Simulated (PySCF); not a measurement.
**C5H11O (SMILES [CH2]COC(C)C) (doublet): density, localisation and related maps**

```yaml
atoms:
  - { symbol: C, position_ang: [2.3708, -0.4811, -0.1664] }
  - { symbol: C, position_ang: [1.6008, 0.5780, 0.5085] }
  - { symbol: O, position_ang: [0.3179, 0.1812, 0.9331] }
  - { symbol: C, position_ang: [-0.5804, -0.1719, -0.1123] }
  - { symbol: C, position_ang: [-1.6087, -1.1266, 0.4849] }
  - { symbol: C, position_ang: [-1.2622, 1.0634, -0.7056] }
  - { symbol: H, position_ang: [3.2376, -0.2279, -0.7429] }
  - { symbol: H, position_ang: [2.1470, -1.5117, 0.0258] }
  - { symbol: H, position_ang: [1.5490, 1.4781, -0.1301] }
  - { symbol: H, position_ang: [2.1014, 0.8916, 1.4429] }
  - { symbol: H, position_ang: [-0.0145, -0.6881, -0.9050] }
  - { symbol: H, position_ang: [-2.3065, -1.4561, -0.2799] }
  - { symbol: H, position_ang: [-1.1088, -1.9921, 0.9110] }
  - { symbol: H, position_ang: [-2.1564, -0.6216, 1.2758] }
  - { symbol: H, position_ang: [-0.5317, 1.7317, -1.1560] }
  - { symbol: H, position_ang: [-1.9722, 0.7627, -1.4712] }
  - { symbol: H, position_ang: [-1.7901, 1.6024, 0.0775] }
```

Geometry: GFN2-xTB.

Level of theory: UKS B3LYP, pcH-1 on C H O, non-relativistic, mean-field spin-orbit, GIAO in PySCF.

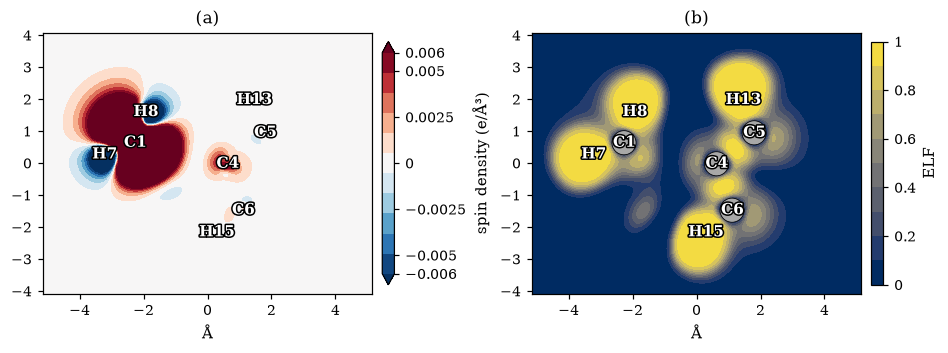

Figure 1. (a) spin density; (b) electron localisation function on the plane of atoms C4, C6 and H15. Grey discs cover the atomic cores in the ELF map.

> Describe what can be read from this map.

Atoms in the plane: C and H.
C–H (1.07 Å): the ELF climbs to about 1 towards the hydrogen, as it does in any bond to H (an ordinary covalent bond to hydrogen).
C–C (1.52 Å): the ELF peaks at about 0.95 between the atoms: a covalent bond.
The unpaired spin (1 electron) lies mostly on C1 (about 0.7), in electrons by Hirshfeld's partition.

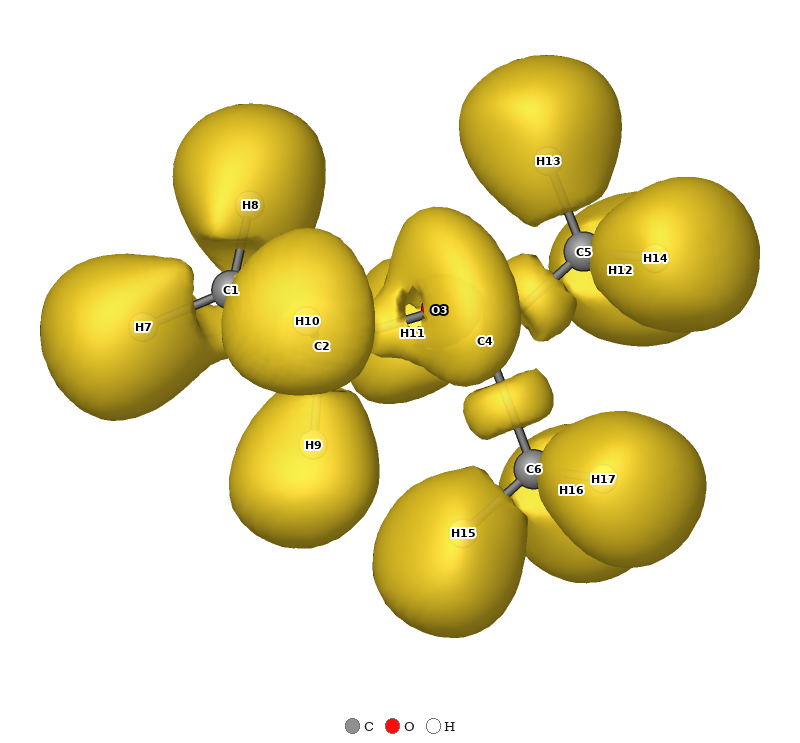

Figure 2. Isosurface of the ELF at 0.75 (yellow), seen at a tilt. Core shells and regions of very low density are left out.

> What do the ELF domains correspond to?

The ELF exceeds this value in two regions between bonded C–C atoms (shared pairs), nine regions around hydrogen nuclei, one region on O in which the atom's valence shell and bonds are merged and one joined region spread over several atoms (C, H), in which their bonds and any lone pairs are merged. Along the contacts the grid gives the following. C–O (1.41 Å): the ELF peaks at about 0.90 between the atoms: a shared but strongly polarised pair. C–C (1.47 Å): the ELF peaks at about 0.95 between the atoms (a shared electron pair).

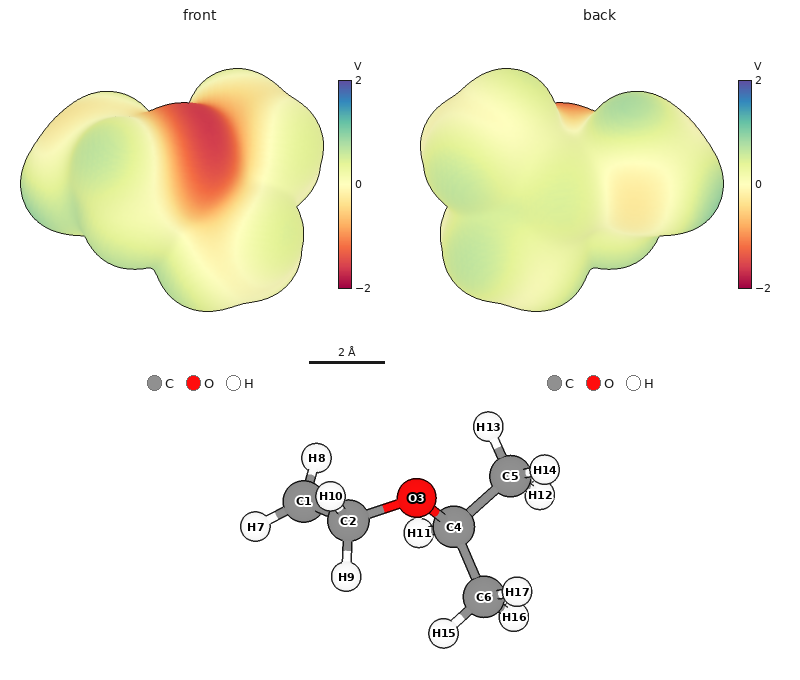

Figure 3. The molecular electrostatic potential painted on the density surface at 0.002 e/bohr³, seen from the front and from behind; the colour scale runs from red (negative) to blue (positive). The bare structure is drawn below in the same view.

> Describe the electrostatic potential map.

The most negative region (about −1.6 V) lies over O3, the most positive (about +0.9 V) over H7. O3 is a likely acceptor of a hydrogen bond.

Timing: the PySCF run behind this (17 atoms in its input) took 62 s (wall time) on one thread of Arm Neoverse V1, with a peak memory of 0.96 GiB. The host was shared with other jobs, which can slow a run.
